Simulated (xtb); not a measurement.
**CH6FGaSi (SMILES FC[SiH2][GaH2]): GFN2-xTB**

Aim: the vertical ionisation energy of CH6FGaSi at GFN2-xTB, from 2 runs. 

The results are computed with xtb 6.7.1.

18 further runs of the same task are left out: 18 set aside as unsound or not needed.

## 1. Starting point

The species is CH6FGaSi (10 atoms), meant as a singlet with charge 0. SMILES: `FC[SiH2][GaH2]`. Geometry: a GFN2-xTB relaxation, a rough one for these elements and not checked as a minimum. This is one conformer, not always the lowest.

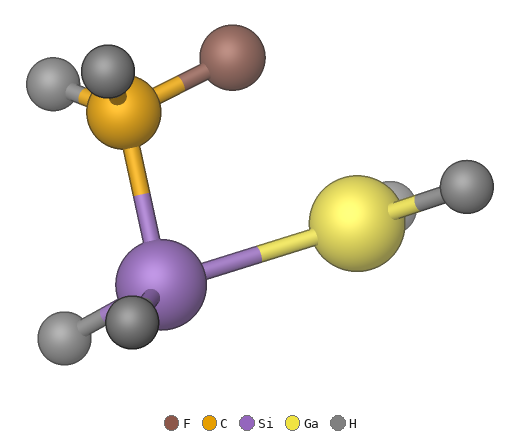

The structure, seen from a chosen angle (fluorine brown, carbon amber, silicon purple, gallium yellow, hydrogen grey).

## 2. Energy and gradient at GFN2-xTB

Contents of struc.xyz:

```xyz
10

F     -1.349790     0.577400     0.277850
C     -0.993470    -0.807280     0.198200
Si     0.919030    -0.770070    -0.205760
Ga     0.677930     1.628830    -0.112820
H     -1.632210    -1.227950    -0.577030
H     -1.261070    -1.232150     1.163890
H      1.514740    -1.623600     0.842150
H      1.028290    -1.566250    -1.445520
H      0.291360     2.534160    -1.356450
H      0.805190     2.486920     1.215470
```

Command:

```console
$ xtb struc.xyz --grad --gfn 2 --json -c 0 > run.log
```

What it wrote:

```text
* xtb version 6.7.1
[...]
          :  # basis functions                  34          :
[...]
          :  # electrons                        24          :
[...]
          :  Hamiltonian                  GFN2-xTB          :
[...]
          :  net charge                          0          :
          :  unpaired electrons                  0          :
[...]
   *** convergence criteria satisfied after 14 iterations ***
[...]
         ::                     SUMMARY                     ::
         :::::::::::::::::::::::::::::::::::::::::::::::::::::
         :: total energy             -12.835091657680 Eh    ::
         :: gradient norm              0.000669772997 Eh/a0 ::
         :: HOMO-LUMO gap              4.089726035135 eV    ::
         ::.................................................::
         :: SCC energy               -12.908399719964 Eh    ::
         :: -> isotropic ES            0.030827860909 Eh    ::
         :: -> anisotropic ES         -0.000993104155 Eh    ::
         :: -> anisotropic XC         -0.001035369021 Eh    ::
         :: -> dispersion             -0.005743001492 Eh    ::
         :: repulsion energy           0.073308062284 Eh    ::
         :: add. restraining           0.000000000000 Eh    ::
         :: total charge               0.000000000000 e     ::
         :::::::::::::::::::::::::::::::::::::::::::::::::::::
[...]
        12        2.0000           -0.3806271             -10.3574 (HOMO)
        13                         -0.2303325              -6.2677 (LUMO)
[...]
     #   Z          covCN         q      C6AA      α(0)
     1   9 F        1.176    -0.173    10.955     3.911
     2   6 C        3.511    -0.027    22.567     7.024
     3  14 Si       3.631     0.407   100.024    19.186
     4  31 Ga       3.118     0.021   218.240    33.129
     5   1 H        0.925     0.048     2.341     2.393
     6   1 H        0.925     0.048     2.342     2.393
     7   1 H        0.914    -0.061     4.385     3.275
     8   1 H        0.914    -0.061     4.382     3.274
     9   1 H        0.894    -0.101     5.596     3.702
    10   1 H        0.894    -0.101     5.606     3.705
[...]
     #   Z sym  total        # sym  WBO       # sym  WBO       # sym  WBO
 ---------------------------------------------------------------------------
     1   9 F    1.266 --     2 C    0.855     4 Ga   0.417
     2   6 C    3.733 --     6 H    0.989     5 H    0.989     1 F    0.855
                             3 Si   0.791
     3  14 Si   3.474 --     7 H    0.859     8 H    0.859     4 Ga   0.795
                             2 C    0.791     9 H    0.102    10 H    0.102
     4  31 Ga   3.019 --    10 H    0.799     9 H    0.798     3 Si   0.795
                             1 F    0.417
     5   1 H    0.998 --     2 C    0.989
     6   1 H    0.998 --     2 C    0.989
     7   1 H    0.996 --     3 Si   0.859
     8   1 H    0.996 --     3 Si   0.859
     9   1 H    0.990 --     4 Ga   0.798     3 Si   0.102
    10   1 H    0.990 --     4 Ga   0.799     3 Si   0.102
[...]
molecular dipole:
                 x           y           z       tot (Debye)
 q only:        0.461      -1.484      -0.115
   full:        0.129      -1.053      -0.037       2.697
molecular quadrupole (traceless):
[...]
          | TOTAL ENERGY              -12.835091657680 Eh   |
          | GRADIENT NORM               0.000669772997 Eh/α |
          | HOMO-LUMO GAP               4.089726035135 eV   |
           -------------------------------------------------
[...]
```

Standard error:

```text
normal termination of xtb
```

It took 0.047 s on 1 thread of Intel Xeon Platinum 8259CL at 2.50GHz (Skylake/Cascade Lake), shared host.

## 3. The doublet cation at the same level

Contents of mol.xyz:

```xyz
10

F     -1.34979     0.57740     0.27785
C     -0.99347    -0.80728     0.19820
Si     0.91903    -0.77007    -0.20576
Ga     0.67793     1.62883    -0.11282
H     -1.63221    -1.22795    -0.57703
H     -1.26107    -1.23215     1.16389
H      1.51474    -1.62360     0.84215
H      1.02829    -1.56625    -1.44552
H      0.29136     2.53416    -1.35645
H      0.80519     2.48692     1.21547
```

Command:

```console
$ xtb mol.xyz --chrg 1 -u 1 --gfn2 --grad | tee xtb.out
```

What it wrote (excerpt; [...] marks lines left out):

```text
* xtb version 6.7.1
[...]
          :  # basis functions                  34          :
[...]
          :  # electrons                        23          :
[...]
          :  Hamiltonian                  GFN2-xTB          :
[...]
          :  net charge                          1          :
          :  unpaired electrons                  1          :
[...]
   *** convergence criteria satisfied after 14 iterations ***
[...]
         ::                     SUMMARY                     ::
         :::::::::::::::::::::::::::::::::::::::::::::::::::::
         :: total energy             -12.357239299924 Eh    ::
         :: gradient norm              0.055537162797 Eh/a0 ::
         :: HOMO-LUMO gap              3.793989600536 eV    ::
         ::.................................................::
         :: SCC energy               -12.430547362208 Eh    ::
         :: -> isotropic ES            0.133623038214 Eh    ::
         :: -> anisotropic ES         -0.008905673876 Eh    ::
         :: -> anisotropic XC          0.001791945497 Eh    ::
         :: -> dispersion             -0.004617489810 Eh    ::
         :: repulsion energy           0.073308062284 Eh    ::
         :: add. restraining           0.000000000000 Eh    ::
         :: total charge               1.000000000000 e     ::
         :::::::::::::::::::::::::::::::::::::::::::::::::::::
[...]
        12        1.0001           -0.5764245             -15.6853 (HOMO)
        13                         -0.4369980             -11.8913 (LUMO)
[...]
molecular dipole:
                 x           y           z       tot (Debye)
 q only:        1.326      -0.863      -0.287
   full:        1.437      -0.325      -0.297       3.819
molecular quadrupole (traceless):
[...]
          | TOTAL ENERGY              -12.357239299924 Eh   |
          | GRADIENT NORM               0.055537162797 Eh/α |
          | HOMO-LUMO GAP               3.793989600536 eV   |
           -------------------------------------------------
[...]
```

Standard error:

```text
normal termination of xtb
```

Run time: 0.076 s. Hardware: 1 thread of Intel Xeon Platinum 8259CL at 2.50GHz (Skylake/Cascade Lake), shared host.

## 4. What came out

Level: GFN2-xTB.

| quantity | value |
| --- | --- |
| singlet CH6FGaSi: total energy | -12.83509 Eh |
| singlet CH6FGaSi: dipole moment | 2.70 D |
| singlet CH6FGaSi: HOMO energy | -10.36 eV |
| singlet CH6FGaSi: LUMO energy | -6.27 eV |
| singlet CH6FGaSi: HOMO–LUMO gap | 4.09 eV |
| singlet CH6FGaSi: dispersion energy | -15.08 kJ/mol |
| singlet CH6FGaSi: largest force on an atom | 0.016 eV/Å |
| singlet CH6FGaSi: mean polarisability (D4 model) | 82.0 bohr³ |
| doublet cation: total energy | -12.35724 Eh |
| doublet cation: HOMO energy (partly filled) | -15.69 eV |
| doublet cation: LUMO energy | -11.89 eV |
| doublet cation: dispersion energy | -12.12 kJ/mol |
| doublet cation: largest force on an atom | 2.186 eV/Å |
| doublet cation: mean polarisability (D4 model) | 76.4 bohr³ |
| vertical ionisation energy (to the doublet cation) | 13.003 eV |

Removing an electron at fixed nuclei costs 13.00 eV (300 kcal/mol). xTB total energies overstate such differences by several eV unless an empirical shift is taken off; none is applied here. Mulliken charges (singlet CH6FGaSi) run from -0.17 on F1 to +0.41 on Si3. Mulliken charges (doublet cation) run from -0.15 on F1 to +0.53 on Si3.
